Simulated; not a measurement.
## Alpha-Al2Se3 ferroelectric layer monolayer in a perpendicular field

Wanted: the out-of-plane response of the alpha-Al2Se3 ferroelectric layer monolayer. A positive field points along +c.

Main program and level: unnamed code; plane-wave DFT, PBE-D3(BJ), built-in PAW (set soft_1); PAW set soft_1.

## 1. The starting structure

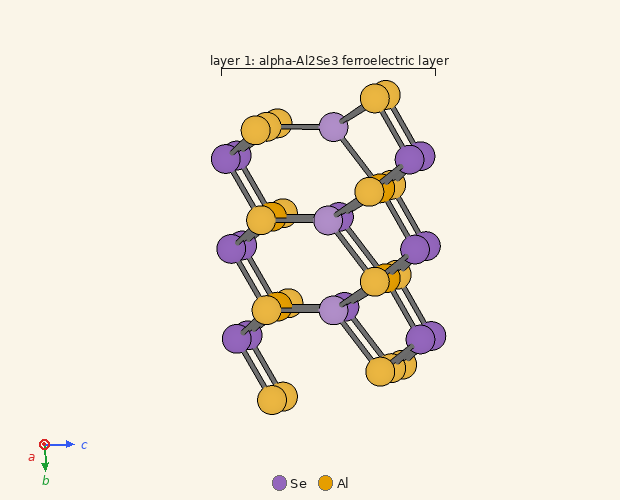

The cell as given, from the side, with the c axis across the page (selenium purple, aluminium orange). 1×2×1 cells are drawn. Some periodic images of atoms are drawn too.

The cell holds 5 atoms: 3 Se and 2 Al. Cell: a = 3.790 Å, b = 3.790 Å, c = 44.212 Å, α = 90.0°, β = 90.0°, γ = 120.0°. Vacuum lies along c.

## 2. Relaxation

The starting cell is a guess, so the in-plane lattice and the atoms are relaxed first, with the slab cut off from its images along the normal.

Contents of input.yaml:

```yaml
crystal:
  lattice:
    - [3.79, 0.0, 0.0]
    - [-1.895, 3.2822362803, 0.0]
    - [0.0, 0.0, 44.2121184616]
  atoms:
    - { symbol: Se, position: [0.0, 0.0, 0.4252227818] }
    - { symbol: Al, position: [0.3333333333, 0.6666666667, 0.453947641] }
    - { symbol: Se, position: [0.3333333333, 0.6666666667, 0.5084575826] }
    - { symbol: Al, position: [0.6666666667, 0.3333333333, 0.5465044269] }
    - { symbol: Se, position: [0.0, 0.0, 0.5747772182] }
  periodic: [true, true, false]
kpoints:
  mp_grid: { grid: [12, 12, 1] }
hamiltonian:
  xc: pbe
  dispersion: d3bj
  pseudopotentials: { kind: paw, paw: { folder: soft_1 } }
scf:
  occupations: { method: fermi_dirac, width: 0.05 }
  convergence: { dr2_threshold: 1.0e-09 }
relax:
  f_tol: 0.004
  max_steps: 90
  cell: {}
output:
  write_potential: true
  write_density: true
  volumetric_format: npy
```

Command:

```sh
$ dft run input.yaml --threads 2 --pin off --max-ram 3072MiB --backend cpu --events-out ev --progress --plain --runs-dir out
```

Numbers of over 12 decimals in the logs are rounded to 6 here.

Log:

```text
Warning: relax.cell: scf.convergence.dr2_threshold = 1e-9 eV is looser than the 1.81184051026e-10 eV advised for a relaxation that steers and ends on the stress (1e-10 eV for each atom of the cell: 5, times the square of relax.cell.stress_2d_tol = 0.05 N/m over 16.6 Å (the atoms' height at the walk's start and 5 Å past either face), 3.010e-2 GPa, over a crystal's default 0.05). What an SCF threshold leaves in a stress goes as its square root, and in the free energy as the threshold itself, and one threshold admits the most on a small cell: [figures from the program's tests cut] Set scf.convergence.dr2_threshold to 1.81184051026e-10 eV or tighter. [rest of the remark cut]
Engine: dft, aarch64-unknown-linux-gnu
Pseudopotentials: kind: paw
Pseudopotential: Se, paw, valence charge 16, recommended cutoff 420 eV (normal), soft_1/Se.paw
Pseudopotential: Al, paw, valence charge 3, recommended cutoff 420 eV (normal), soft_1/Al.paw
Functional definition: PBE
  parameter kappa = 0.804
  parameter beta = 0.066725
  exchange = pbe_x(kappa = kappa, mu = beta*pi^2/3)
  correlation = pbe_c(beta = beta)
Crystal: 5 atoms, lattice volume = 549.984 Å³
Basis set: ecut = 420 eV, 10755 PW (Γ), exchange–correlation on 54×54×600 points (8 copies of the dense FFT grid, shifted against one another)
Bands: 33, of which v1, the nominal top of the filled ones, is band 27 counted from 1 (26 counted from 0)
Symmetry: 6 space group operations
Space group: P3m1 (ITA 156), of the structure as read, at distance tolerance 8.2e-5 Å
k-points: 19 of 144 (time reversal used)
Non-local potential: Se, projectors of the file, l = 0: 2, l = 1: 2, l = 2: 3, l = 3: 1
Non-local potential: Al, projectors of the file, l = 0: 2, l = 1: 2, l = 2: 1
PAW form: soft (Blöchl's): semilocal exchange-correlation on the pseudo side does not see the compensation charge
PAW one-centre angular grid: Se, 590 points (default); XC on 64 Gauss nodes
PAW one-centre angular grid: Al, 110 points (default); XC on 64 Gauss nodes
Initial density: superposition of atomic densities (neutral atoms: chi_scale 0, normalization atom)
Initial wavefunctions: pseudopotential atomic-orbital guess
Functional: x = pbe(κ = 0.804, μ = 0.219515), c = pbe(β = 0.066725)
SCF iter   1: F=—  HF=-17488.063173 eV  |F-HF|=—  |Δ(HF+E_count)|=         —  Δρ=1.52e-2  dr2=2.61e0  ethr=3.10e-3  ⟨swp⟩=14.4  Hψ=3940  notcnv=0
preconditioner: auto → Resta (q_TF=auto, 1.853 Å⁻¹)  ε∞=1.6  [insulator: Δε(μ)=2.250 eV  Ē_g=9.673 eV  σ=0.050 eV  W_gap=1.00  n_scr=26 (ndim 8)  ℏωp=7.8 eV  f_vac=0.759  D(μ)=0.00/eV (n_scr^D=0)  ε∞_Penn≈1.6  vacuum switching on, ρ_ref=6.8e-3 e/Å³]
SCF iter   2: F=—  HF=-17487.842616 eV  |F-HF|=—  |Δ(HF+E_count)|=   2.21e-1  Δρ=8.50e-3  dr2=4.46e0  ethr=3.10e-3  ⟨swp⟩=4.6  Hψ=1190  notcnv=0  defer=28
preconditioner: auto → LDOS  [insulator: Δε(μ)=0.328 eV  Ē_g=8.898 eV  σ=0.050 eV  W_gap=0.92  n_scr=26 (ndim 8)  ℏωp=7.8 eV  f_vac=0.761  D(μ)=0.07/eV (n_scr^D=2)  ε∞_Penn≈1.8  β→1.0]
SCF iter   3: F=—  HF=-17487.548559 eV  |F-HF|=—  |Δ(HF+E_count)|=   2.94e-1  Δρ=4.29e-3  dr2=5.83e-1  ethr=3.10e-3  ⟨swp⟩=4.0  Hψ=1146  notcnv=0  defer=9
SCF iter   4: F=—  HF=-17487.489717 eV  |F-HF|=—  |Δ(HF+E_count)|=   5.88e-2  Δρ=1.59e-3  dr2=5.87e-2  ethr=1.08e-3  ⟨swp⟩=3.2  Hψ=1108  notcnv=0  defer=24
SCF iter   5: F=—  HF=-17487.485638 eV  |F-HF|=—  |Δ(HF+E_count)|=   4.08e-3  Δρ=1.01e-3  dr2=4.48e-2  ethr=1.09e-4  ⟨swp⟩=4.7  Hψ=1257  notcnv=0  defer=23
SCF iter   6: F=—  HF=-17487.477642 eV  |F-HF|=—  |Δ(HF+E_count)|=   8.00e-3  Δρ=2.40e-4  dr2=4.43e-4  ethr=8.30e-5  ⟨swp⟩=3.5  Hψ=1042  notcnv=0  defer=21
SCF iter   7: F=—  HF=-17487.477618 eV  |F-HF|=—  |Δ(HF+E_count)|=   2.38e-5  Δρ=1.09e-4  dr2=1.22e-4  ethr=8.20e-7  ⟨swp⟩=3.1  Hψ=1026  notcnv=0  defer=21
SCF iter   8: F=—  HF=-17487.477620 eV  |F-HF|=—  |Δ(HF+E_count)|=   1.73e-6  Δρ=5.83e-5  dr2=1.29e-5  ethr=2.26e-7  ⟨swp⟩=2.7  Hψ=827  notcnv=0  defer=21
SCF iter   9: F=—  HF=-17487.477640 eV  |F-HF|=—  |Δ(HF+E_count)|=   1.94e-5  Δρ=1.89e-5  dr2=1.19e-6  ethr=2.38e-8  ⟨swp⟩=3.0  Hψ=961  notcnv=0  defer=21
SCF iter  10: F=—  HF=-17487.477627 eV  |F-HF|=—  |Δ(HF+E_count)|=   1.21e-5  Δρ=3.81e-6  dr2=9.32e-8  ethr=2.20e-9  ⟨swp⟩=3.0  Hψ=989  notcnv=0  defer=21
SCF iter  11: F=—  HF=-17487.477628 eV  |F-HF|=—  |Δ(HF+E_count)|=   9.54e-8  Δρ=8.87e-7  dr2=8.11e-9  ethr=1.73e-10  ⟨swp⟩=3.0  Hψ=965  notcnv=0  defer=21
SCF iter  12: F=—  HF=-17487.477628 eV  |F-HF|=—  |Δ(HF+E_count)|=   5.15e-9  Δρ=3.66e-7  dr2=4.65e-9  ethr=1.50e-11  ⟨swp⟩=3.0  Hψ=907  notcnv=0  defer=21
SCF iter  13: F=-17487.477628 eV  HF=-17487.477628 eV  |F-HF|=4.73e-11  |Δ(HF+E_count)|=  6.29e-10  Δρ=1.66e-7  dr2=8.16e-10  ethr=1.85e-12  ⟨swp⟩=8.7  Hψ=3929  notcnv=0
SCF 1 converged in 13 iterations: F = -17487.477628 eV  dr2 = 8.16e-10
  greatest PAW one-centre occupation: 1.000 electrons in one spin orbital (limit 2), on the Se atom at site 2 (counted from 0), in its partial waves of l = 2
relax step   1: F+E_penalty+E_count = -17487.47762759 eV  Δ(F+E_penalty+E_count) = +0.000e0 eV  max|allowed force component| = 1.138e0 eV/Å  Δτ_max = 0.0000 Å  P = -3.259 N/m  Ω = 549.984 Å³  fix = [c, alpha, beta]  reactions: c +0.000 N/m  (13 SCF iters, accepted)
Crystal: 5 atoms, lattice volume = 545.061 Å³
Basis set: ecut = 420 eV, 10707 PW (Γ), exchange–correlation on 54×54×600 points (8 copies of the dense FFT grid, shifted against one another)
Initial density: handed on by an earlier stage of this run
Initial wavefunctions: those handed on with the density
iter 1 solved again at ethr=2.66e-4 eV; its pass at ethr=3.10e-3 eV (dr2=1.43e-1 eV) is discarded
SCF iter   1: F=—  HF=-17487.695283 eV  |F-HF|=—  |Δ(HF+E_count)|=         —  Δρ=3.52e-3  dr2=1.46e-1  ethr=2.66e-4  ⟨swp⟩=2.2  Hψ=4167  notcnv=0
preconditioner: auto → Resta (q_TF=auto, 1.856 Å⁻¹)  ε∞=1.7  [insulator: Δε(μ)=1.781 eV  Ē_g=9.529 eV  σ=0.050 eV  W_gap=1.00  n_scr=26 (ndim 8)  ℏωp=7.8 eV  f_vac=0.773  D(μ)=0.00/eV (n_scr^D=0)  ε∞_Penn≈1.7  vacuum switching on, ρ_ref=6.6e-3 e/Å³]
SCF iter   2: F=—  HF=-17487.701451 eV  |F-HF|=—  |Δ(HF+E_count)|=   6.17e-3  Δρ=2.23e-3  dr2=2.94e-1  ethr=2.66e-4  ⟨swp⟩=5.1  Hψ=1773  notcnv=0  defer=23
SCF iter   3: F=—  HF=-17487.677583 eV  |F-HF|=—  |Δ(HF+E_count)|=   2.39e-2  Δρ=1.51e-3  dr2=4.72e-2  ethr=2.66e-4  ⟨swp⟩=4.6  Hψ=1110  notcnv=0  defer=23
SCF iter   4: F=—  HF=-17487.672620 eV  |F-HF|=—  |Δ(HF+E_count)|=   4.96e-3  Δρ=7.72e-4  dr2=4.35e-3  ethr=8.73e-5  ⟨swp⟩=3.0  Hψ=1040  notcnv=0  defer=23
[...]
preconditioner: auto → Resta (q_TF=auto, 1.860 Å⁻¹)  ε∞=1.7  [insulator: Δε(μ)=1.569 eV  Ē_g=9.567 eV  σ=0.050 eV  W_gap=1.00  n_scr=26 (ndim 8)  ℏωp=7.8 eV  f_vac=0.772  D(μ)=0.00/eV (n_scr^D=0)  ε∞_Penn≈1.7  vacuum switching on, ρ_ref=6.6e-3 e/Å³]
SCF iter   2: F=—  HF=-17487.688520 eV  |F-HF|=—  |Δ(HF+E_count)|=   4.36e-4  Δρ=3.15e-4  dr2=4.27e-3  ethr=7.41e-6  ⟨swp⟩=2.8  Hψ=938  notcnv=0
SCF iter   3: F=—  HF=-17487.688330 eV  |F-HF|=—  |Δ(HF+E_count)|=   1.90e-4  Δρ=2.71e-4  dr2=2.75e-3  ethr=7.41e-6  ⟨swp⟩=3.4  Hψ=948  notcnv=0
SCF iter   4: F=—  HF=-17487.688073 eV  |F-HF|=—  |Δ(HF+E_count)|=   2.57e-4  Δρ=1.37e-4  dr2=1.97e-4  ethr=5.10e-6  ⟨swp⟩=2.0  Hψ=783  notcnv=0  defer=1
SCF iter   5: F=—  HF=-17487.688055 eV  |F-HF|=—  |Δ(HF+E_count)|=   1.82e-5  Δρ=4.52e-5  dr2=1.48e-5  ethr=3.65e-7  ⟨swp⟩=2.6  Hψ=918  notcnv=0  defer=1
SCF iter   6: F=—  HF=-17487.688028 eV  |F-HF|=—  |Δ(HF+E_count)|=   2.70e-5  Δρ=1.84e-5  dr2=2.02e-6  ethr=2.75e-8  ⟨swp⟩=2.6  Hψ=880  notcnv=0  defer=2
SCF iter   7: F=—  HF=-17487.688014 eV  |F-HF|=—  |Δ(HF+E_count)|=   1.36e-5  Δρ=4.90e-6  dr2=8.19e-8  ethr=3.75e-9  ⟨swp⟩=2.9  Hψ=975  notcnv=0  defer=2
SCF iter   8: F=—  HF=-17487.688014 eV  |F-HF|=—  |Δ(HF+E_count)|=   7.77e-8  Δρ=1.18e-6  dr2=6.37e-9  ethr=1.52e-10  ⟨swp⟩=3.1  Hψ=1044  notcnv=0  defer=2
SCF iter   9: F=-17487.688014 eV  HF=-17487.688014 eV  |F-HF|=9.28e-10  |Δ(HF+E_count)|=   8.29e-9  Δρ=2.94e-7  dr2=4.33e-10  ethr=1.85e-12  ⟨swp⟩=11.4  Hψ=4160  notcnv=0
SCF 3 converged in 9 iterations: F = -17487.688014 eV  dr2 = 4.33e-10
relax step   3: F+E_penalty+E_count = -17487.68801410 eV  Δ(F+E_penalty+E_count) = -1.572e-2 eV  max|allowed force component| = 1.531e-1 eV/Å  Δτ_max = 0.0257 Å  P = -0.147 N/m  Ω = 538.069 Å³  energy of the carried Pulay correction = +2.136e-4 eV  fix = [c, alpha, beta]  reactions: c -0.000 N/m  (9 SCF iters, accepted)
[...]
relax step   4: F+E_penalty+E_count = -17487.68921801 eV  Δ(F+E_penalty+E_count) = -1.204e-3 eV  max|allowed force component| = 1.550e-2 eV/Å  Δτ_max = 0.0080 Å  P = -0.013 N/m  Ω = 536.347 Å³  energy of the carried Pulay correction = +2.448e-4 eV  fix = [c, alpha, beta]  reactions: c -0.000 N/m  (8 SCF iters, accepted)
[...]
relax step   5: F+E_penalty+E_count = -17487.68926773 eV  Δ(F+E_penalty+E_count) = -4.972e-5 eV  max|allowed force component| = 2.746e-3 eV/Å  Δτ_max = 0.0031 Å  P = -0.009 N/m  Ω = 536.154 Å³  energy of the carried Pulay correction = +2.483e-4 eV  fix = [c, alpha, beta]  reactions: c -0.000 N/m  (7 SCF iters, accepted)
Initial wavefunctions: pseudopotential atomic-orbital guess (no wavefunctions were taken with the density)
iter 1 solved again at ethr=1.05e-6 eV; its pass at ethr=3.10e-3 eV (dr2=5.69e-4 eV) is discarded
SCF iter   1: F=—  HF=-17487.689085 eV  |F-HF|=—  |Δ(HF+E_count)|=         —  Δρ=7.13e-6  dr2=1.05e-7  ethr=1.05e-6  ⟨swp⟩=5.1  Hψ=6122  notcnv=0
eigensolver tolerance schedule: the retry pair's looser diagonalisation over-reported the residual by 5398.08 of it (diagonalisation noise at an unbounded share of the residual, at the tolerance the schedule requests for it); recorded, not acted on — ethr = c·dr2/N_el stays at c = 1.0e-1
preconditioner: auto → Resta (q_TF=auto, 1.861 Å⁻¹)  ε∞=1.7  [insulator: Δε(μ)=1.632 eV  Ē_g=9.584 eV  σ=0.050 eV  W_gap=1.00  n_scr=26 (ndim 8)  ℏωp=7.9 eV  f_vac=0.772  D(μ)=0.00/eV (n_scr^D=0)  ε∞_Penn≈1.7  vacuum switching on, ρ_ref=6.7e-3 e/Å³]
SCF iter   2: F=—  HF=-17487.689030 eV  |F-HF|=—  |Δ(HF+E_count)|=   5.42e-5  Δρ=3.63e-6  dr2=1.47e-7  ethr=1.95e-10  ⟨swp⟩=5.5  Hψ=2085  notcnv=0
SCF iter   3: F=—  HF=-17487.689030 eV  |F-HF|=—  |Δ(HF+E_count)|=   2.98e-8  Δρ=2.50e-6  dr2=2.17e-7  ethr=1.95e-10  ⟨swp⟩=2.2  Hψ=783  notcnv=0
SCF iter   4: F=—  HF=-17487.689030 eV  |F-HF|=—  |Δ(HF+E_count)|=   1.06e-8  Δρ=1.22e-6  dr2=1.87e-8  ethr=1.95e-10  ⟨swp⟩=2.7  Hψ=762  notcnv=0
SCF iter   5: F=-17487.689030 eV  HF=-17487.689030 eV  |F-HF|=8.44e-10  |Δ(HF+E_count)|=   1.59e-9  Δρ=5.19e-7  dr2=5.90e-10  ethr=1.85e-12  ⟨swp⟩=15.4  Hψ=5202  notcnv=0
SCF 6 converged in 5 iterations: F = -17487.689030 eV  dr2 = 5.90e-10
relax step   6: F+E_penalty+E_count = -17487.68903037 eV  Δ(F+E_penalty+E_count) = +2.374e-4 eV  max|allowed force component| = 2.744e-3 eV/Å  Δτ_max = 0.0000 Å  P = -0.010 N/m  Ω = 536.154 Å³  fix = [c, alpha, beta]  reactions: c -0.000 N/m  stress off target by 1.04e-2 N/m on what of the cell is left free  SCF on the basis re-selected at this cell (its energy is not comparable with the rows above)  (5 SCF iters)
basis re-selected at this cell: Δ(F+E_penalty+E_count) = +2.374e-4 eV, ΔP = -0.001 N/m vs the last step (what re-selecting the basis moved, of the pressure what is left beyond the Pulay correction that the steps carried, after the strain that the cell walked since its last selection, with what the two solves' SCF thresholds leave and, on support functions, any second-order correction that the steps lacked; it is no m [...]
SCF converged after 5 iterations
Free energy (F): -17487.689030 eV
Harris-Foulkes:  -17487.689030 eV  (|F-HF|=8.44e-10)
Internal energy: -17487.689030 eV  (E = F + TS)
E sigma→0 (E₀):  -17487.689030 eV
Entropy (-TS):   -0.000000 eV (-0.000 meV/atom)
Fermi energy:    -4.687114 eV
--- Per-component energies (eV) ---
  E_band       = -1837.210784
  E_kinetic    = 380.619387
  E_local      = -185489.088583  (includes V_loc(G=0)·N_el)
  E_nonlocal   = -1044.890976
  E_hartree    = 92609.073278
  E_xc         = -332.225673
  E_vxc        = -331.503848  (∫ρ·V_xc dr)
  E_paw        = -7328.332842  (= ΣΔE_a)
  E_vpaw       = -570.494118  (= ΣTr[D̂ρ^β])
  E_aug_tail   = -0.001110  (compensation charges beyond the density's cutoff)
  E_ewald      = 83718.480070
  E_disp       = -1.322580  (pairwise vdW)
  E_smearing   = -0.000000  (= −TS)
  E_closure    = -0.000000  (closes the sum)
  Σ components = -17487.689030   (vs F -17487.689030, Δ=0.00e0)
--- Forces (eV/Å), atoms counted from 1 ---
  atom   1  Se    -0.00000000    -0.00000000     0.00046512
  atom   2  Al     0.00000000     0.00000000    -0.00274272
  atom   3  Se    -0.00000000    -0.00000000     0.00132353
  atom   4  Al     0.00000000    -0.00000000     0.00144331
  atom   5  Se     0.00000000     0.00000000    -0.00048522
  max |Σ_I F_I| component: 4.01e-6 eV/Å
--- 2D stress c σ (N/m, compression-positive) ---
       -0.010378       0.000000      -0.000000
        0.000000      -0.010378       0.000000
       -0.000000       0.000000      -0.000000
  P = ½ c Tr σ = -0.0104 N/m
--- Band table (eV; the first three rows and the last of 19) ---
  k-point 0: bands = [... 23 lower, -6.0086, -6.0086, -5.5738, -5.5738, -3.6849, -2.3980, -1.5051, -1.2796, ... 2 higher]
  k-point 1: bands = [... 23 lower, -6.3855, -6.2058, -5.9156, -5.5276, -3.2678, -2.0398, -1.5495, -1.0685, ... 2 higher]
  k-point 2: bands = [... 23 lower, -6.7671, -6.5776, -6.3549, -5.5508, -2.8095, -2.0621, -1.5804, -0.8438, ... 2 higher]
  k-point 18: bands = [... 23 lower, -8.3661, -8.1985, -7.5309, -5.9596, -3.4112, -2.3178, -0.7851, -0.7527, ... 2 higher]
  the weakly bound empty levels are not read free of the cell's end (no_gap_told)
--- Relaxed structure (5 steps of the walk, 5 accepted, 1 SCFs on fresh bases) ---
  F+E_penalty+E_count = -17487.68903037 eV   max|allowed force component| = 2.744e-3 eV/Å   (the final SCF, on the basis selected at the relaxed cell)
  cell:  # Å, volume = 536.1537 Å³
    - [3.742042, -3.549603093498795e-18, 0]
    - [-1.871021, 3.240703, 0]
    - [0, 0, 44.2121184616]
  atoms:
    - { symbol: Se, position: [-1.4802973661453342e-17, -3.3306690739077814e-17, 0.429979] }
    - { symbol: Al, position: [0.333333, 0.666667, 0.455806] }
    - { symbol: Se, position: [0.333333, 0.666667, 0.508087] }
    - { symbol: Al, position: [0.666667, 0.333333, 0.543600] }
    - { symbol: Se, position: [-1.4802973661453342e-17, -3.3306690739077814e-17, 0.571438] }
```

Elapsed: 1.7 min, on 2 threads of Arm Neoverse V1, shared host; peak memory 0.8 GiB.

Relaxation path:

```tsv
step	energy less that of the first step (eV)	largest force component (eV/Å)	volume (Å³)
1	0.0000	1.1385	549.98
2	-0.1947	0.4050	545.06
3	-0.2104	0.1531	538.07
4	-0.2116	0.0155	536.35
5	-0.2116	0.0027	536.15
6*	-0.2114	0.0027	536.15
```

Relaxation steps marked * repeat the geometry before them on a plane-wave basis chosen anew for their cell, so energy and pressure can jump there.

The run keeps the 6 symmetry operations that it works with, so distortions that break them were not tested.

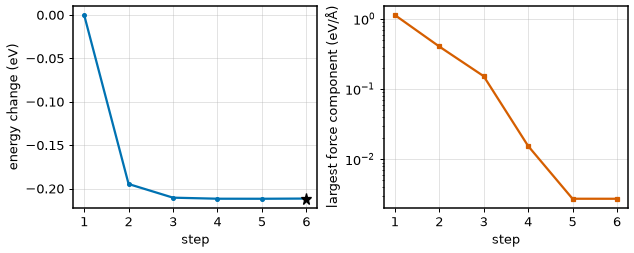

Energy and largest force along the relaxation. Stars mark steps on a basis chosen anew.

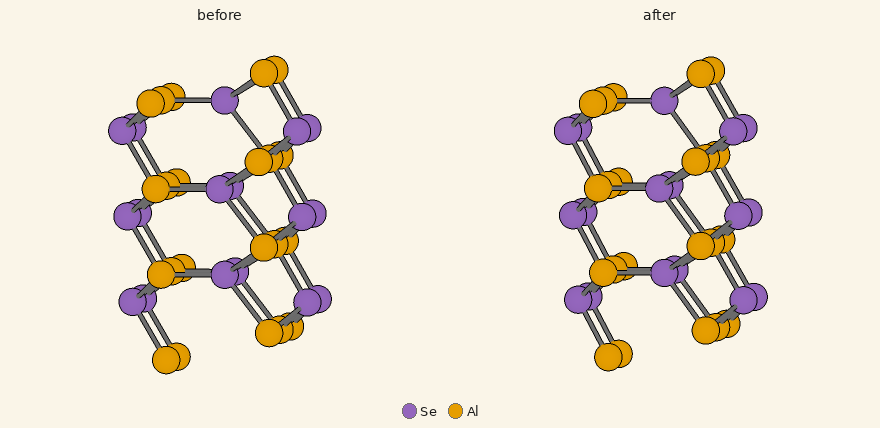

Before and after, at one scale.

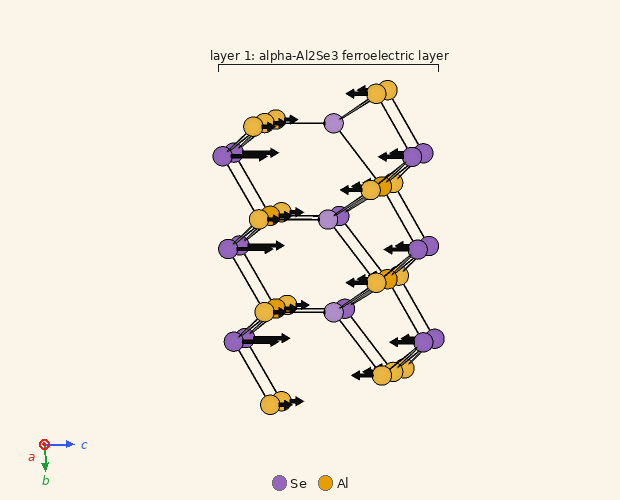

Displacements in the relaxation, exaggerated, measured against the changing cell; the longest in the cell stands for 0.21 Å. 1×2×1 cells are drawn. Some periodic images of atoms are drawn too.

```tsv
cell as run	before	after	change
a (Å)	3.790	3.742	-1.3 %
b (Å)	3.790	3.742	-1.3 %
```

The atoms that moved most (Å, along periodic axes as changes of fractional coordinates times the final cell, across vacuum about the mean position):

```tsv
atom	dx	dy	dz	length
Se1	0.000	0.000	0.210	0.210
Se5	0.000	0.000	-0.148	0.148
Al4	0.000	0.000	-0.128	0.128
Al2	0.000	0.000	0.082	0.082
Se3	0.000	0.000	-0.016	0.016
```

The relaxed structure:

```cif
data_structure
_symmetry_space_group_name_H-M 'P 1'
_symmetry_Int_Tables_number 1
_cell_length_a 3.7420
_cell_length_b 3.7420
_cell_length_c 44.2121
_cell_angle_alpha 90.000
_cell_angle_beta 90.000
_cell_angle_gamma 120.000
_cell_volume 536.15
loop_
_atom_site_label
_atom_site_type_symbol
_atom_site_fract_x
_atom_site_fract_y
_atom_site_fract_z
_atom_site_occupancy
Se1 Se 0.00000 0.00000 0.42998 1
Al2 Al 0.33333 0.66667 0.45581 1
Se3 Se 0.33333 0.66667 0.50809 1
Al4 Al 0.66667 0.33333 0.54360 1
Se5 Se 0.00000 0.00000 0.57144 1
```

The lattice constant a goes from 3.790 to 3.742 Å.

(Continued in part 2 of 2.)

[Logs are printed without paths, hosts, clocks, repeated set-up lines and the standing remarks that a program may print on its own settings, such as how far it seeks lower states.]

[Hosts, paths, dates, database ids (printed as entryN), source tags and the programs' standing remarks are cut or masked in the printed files.]

[Maps of the electrostatic potential energy from the program leave out the sawtooth potential of an applied field or a dipole correction, so their vacuum need not be flat; planar profiles and work functions include it.]
